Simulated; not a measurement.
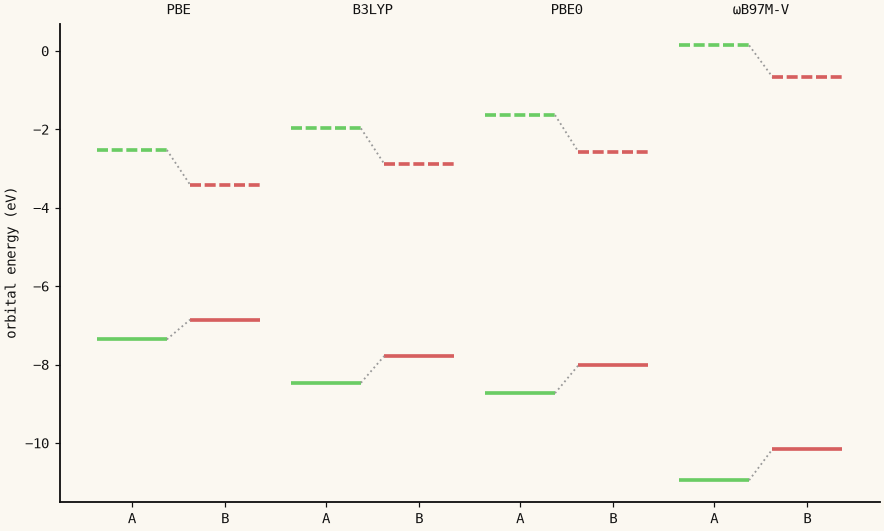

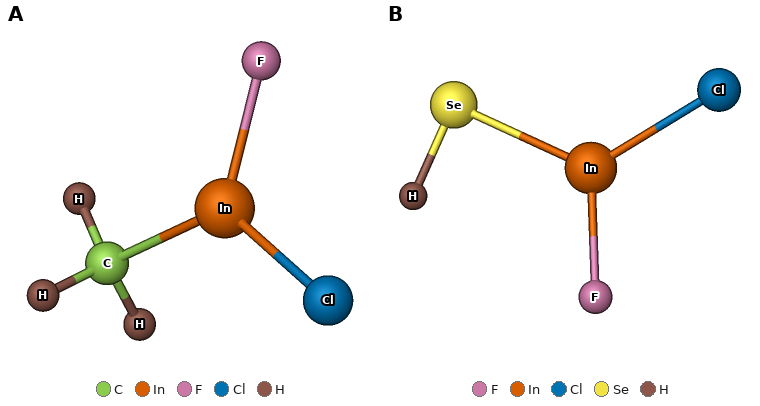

One change: A, CH₃ClFIn (SMILES [CH3][In]([F])[Cl]), becomes B, InHSeClF (SMILES [F][In]([Cl])[SeH]). CH₃ on In is replaced by SeH. HOMO (solid) and LUMO (dashed) computed in def2-TZVPP at PBE0-D4/def2-TZVP geometries, both minima by their frequencies, gas phase. Empty levels above zero depend strongly on the basis.

### What does the change do to HOMO and LUMO?

PBE: the HOMO rises by 0.51 eV, the LUMO falls by 0.89 eV, and the separation goes from 4.83 to 3.44 eV. B3LYP: the HOMO rises by 0.68 eV, the LUMO falls by 0.91 eV, and the separation goes from 6.49 to 4.90 eV. PBE0: the HOMO rises by 0.71 eV, the LUMO falls by 0.94 eV, and the separation goes from 7.09 to 5.45 eV. ωB97M-V: the HOMO rises by 0.79 eV, the LUMO falls by 0.80 eV, and the separation goes from 11.09 to 9.50 eV.

### Do the functionals agree on the effect?

They agree on the direction for both levels; the HOMO shift lies between 0.51 and 0.79 eV and the LUMO shift between −0.94 and −0.80 eV, while the separations themselves differ by up to 6.3 eV between functionals.

Note: core potentials past krypton; spin-orbit coupling is left out, and with In it can shift these values.
